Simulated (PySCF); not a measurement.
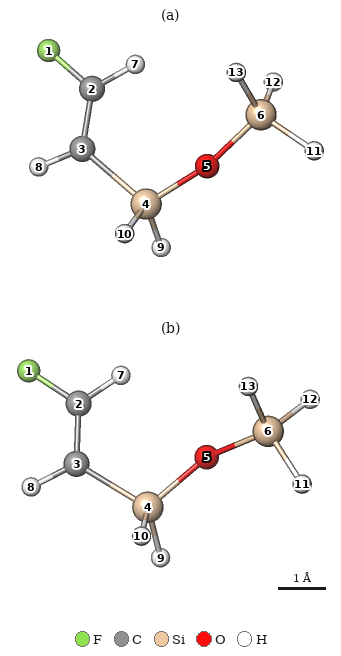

The structure of C2H7FOSi2 before (top) and after (bottom) a relaxation, at one scale.

A ball-and-stick model, seen at a tilt.

The start comes from GFN2-xTB. Its atoms were then displaced at random by about 0.01 Å.

Theory: PBE0-D3(BJ)/def2-SVP geometry optimisation, gas phase in PySCF 2.14.0, density-fitted response routines. 

Describe what moved and what it gained.

The energy falls by 34.8 kJ/mol in 19 geometry steps. H12 moves most after the best rigid fit: 0.87 Å. Largest moves by element: H 0.87 Å, O 0.65 Å, F 0.46 Å, C 0.32 Å, Si 0.24 Å. Among the contacts that change: Si4–O5 1.581 → 1.662 Å, C3–Si4 1.921 → 1.854 Å, Si4–H9 1.438 → 1.493 Å, C3–H8 1.045 → 1.096 Å. Among the angles between lasting bonds that change: Si4–O5–Si6 168.4° → 145.3°, O5–Si6–H11 104.8° → 110.6°, H9–Si4–H10 113.9° → 108.1°.

The PBE0-D3(BJ)/def2-SVP geometry optimisation behind this (13 atoms in its input) needed 1.9 min of wall time on one thread of Arm Neoverse V2, with a peak memory of 0.52 GiB. The host was shared with other jobs, which can slow a run.
